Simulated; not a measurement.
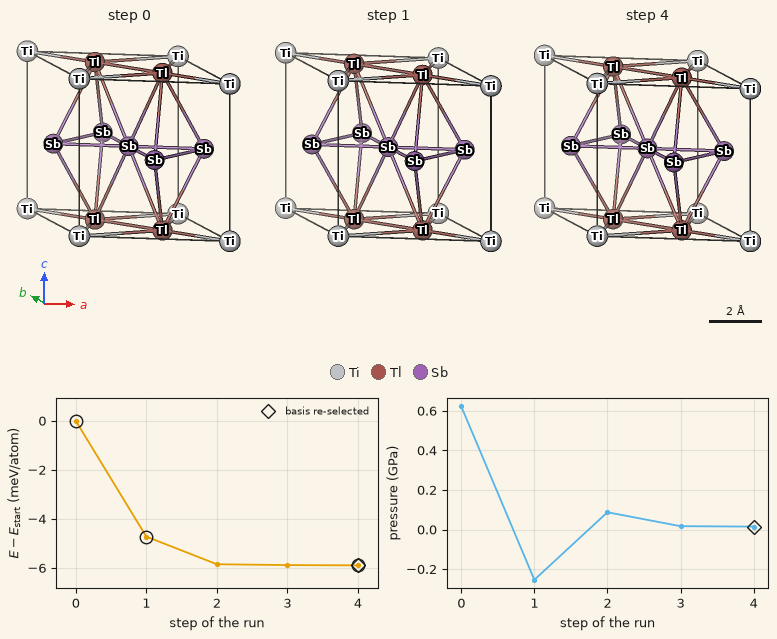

Frames of a relaxation of solid TiTl$_{2}$Sb$_{3}$ (a generated structure, set up in P6/mmm), marked on the history of the run. Style: ball-and-stick. Shown: the cell of the calculation, slightly off an axis.

Computed with an electronic-structure code, DFT PBE, scalar-relativistic, plane waves, PAW. Set-up: plane-wave cutoff 420 eV; k-point mesh 9 × 9 × 6; occupations gaussian; smearing width 0.1 eV; no spin polarisation; cell and atoms relaxed; force threshold 0.01 eV/Å; at most 80 steps.

What happens along the run?

No atom moves by more than 0.005 Å relative to the cell. The volume changes by +0.2 %, with a = b 5.890 → 5.988 Å (+1.7 %), c 6.171 → 5.984 Å (−3.0 %). Among the contacts that change: Sb–Tl 3.523 → 3.456 Å, Ti–Tl 3.401 → 3.457 Å, Tl–Tl 3.401 → 3.457 Å, Sb–Sb 2.945 → 2.994 Å. The space group stays P6/mmm (No. 191). The energy falls by 5.9 meV per atom in 3 accepted moves (4 points after the start). All forces vanish by symmetry, so only the cell relaxes. Pressure: 0.62 GPa at the start and 0.02 GPa at the end. The SCF was repeated once at an unchanged geometry on a basis and grid sized afresh for the cell, which shifted the energy by less than 0.05 meV per atom at most. Energy changes below include the shifts from bases selected anew. From step 0 to 1: volume +1.4 %, energy −4.7 meV per atom. From step 1 to 4: volume −1.2 %, energy −1.2 meV per atom.

| step | E − E(0), meV/atom | pressure, GPa | volume, Å³/atom | note |
| --- | --- | --- | --- | --- |
| 0 | 0.00 | 0.62 | 30.901 |  |
| 1 | -4.72 | -0.25 | 31.343 |  |
| 2 | -5.85 | 0.09 | 30.933 |  |
| 3 | -5.88 | 0.02 | 30.968 |  |
| 4 | -5.89 | 0.02 | 30.968 | same geometry, new basis |

The PBE cell relaxation behind this (6 atoms in its input) took 68 s of wall time on one thread of Intel Xeon 6975P-C (Granite Rapids). Command: `dft run input.yaml --threads 1 --pin off --max-ram 2048MiB --backend cpu --events-out ev --progress --plain --runs-dir out`. The host was shared, and the program was a development build.
